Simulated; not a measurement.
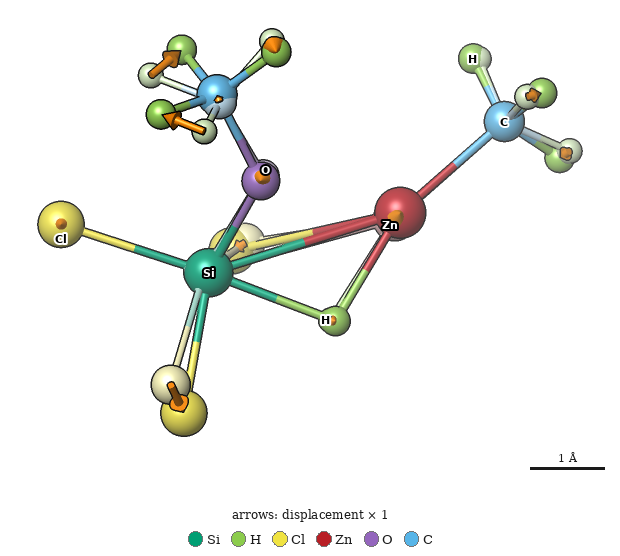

This is a constrained relaxation of C$_{2}$H$_{7}$Cl$_{3}$OSiZn. The starting structure is drawn faded, the final one solid; orange arrows show the displacements, at their true length. The two geometries are superimposed by the best rigid fit.

A ball-and-stick model, seen at a tilt.

The reaction that was planned forms Si1–O7, H2–Zn6 and breaks Si1–H2, Zn6–O7 (atoms numbered from 1 in input order).

Theory: RKS PBE0-D4/def2-SVP. Settings: held fixed: the distance between atoms 1 (Si) and 7 (O), the distance between atoms 2 (H) and 6 (Zn), the distance between atoms 1 (Si) and 2 (H), the distance between atoms 6 (Zn) and 7 (O), counting from 1; force threshold 0.04 eV/Å; at most 150 steps.

### Describe the change and its energy.

After 14 accepted moves (16 points after the start) the energy has fallen by 8.36 kcal/mol. Largest force component left free by the constraints: 0.93 eV/Å at the start, 0.028 eV/Å at the end. The line search rejected the trial steps at points 5, 8 of the run, counted from 0. The forces were under the threshold at step 9 (counted from 0), but the run went on from there. An H atom moves most after the best rigid fit: 0.69 Å. By element the largest moves are H 0.69 Å, Cl 0.67 Å, Zn 0.34 Å, O 0.25 Å, C 0.11 Å, Si 0.07 Å. Near-neighbour distances that change, for instance: Cl–Zn 2.449 → 2.824 Å, Cl–Si 2.229 → 2.125 Å, C–Zn 1.997 → 1.938 Å, Cl–Si 2.065 → 2.105 Å. Among the angles between lasting bonds that change: Cl–Si–Cl 141.9° → 120.3°, Cl–Si–O 96.1° → 109.3°, Cl–Si–Zn 57.1° → 69.2°. Among other motions, torsion angles change about O–Si by about 25°.

Time and hardware: the PBE0-D4/def2-SVP run behind this (15 atoms in its input) took 51 s of wall time on one NVIDIA H100 GPU, with 4 threads of AMD EPYC 7R13. The command was `dft run in.yaml --threads 4 --pin off --events-out ev --progress --plain --max-ram 66560MiB --backend cuda --devices 0, --max-vram 37GiB`. The host and GPU were shared, so the time is rough. The program was a development build.
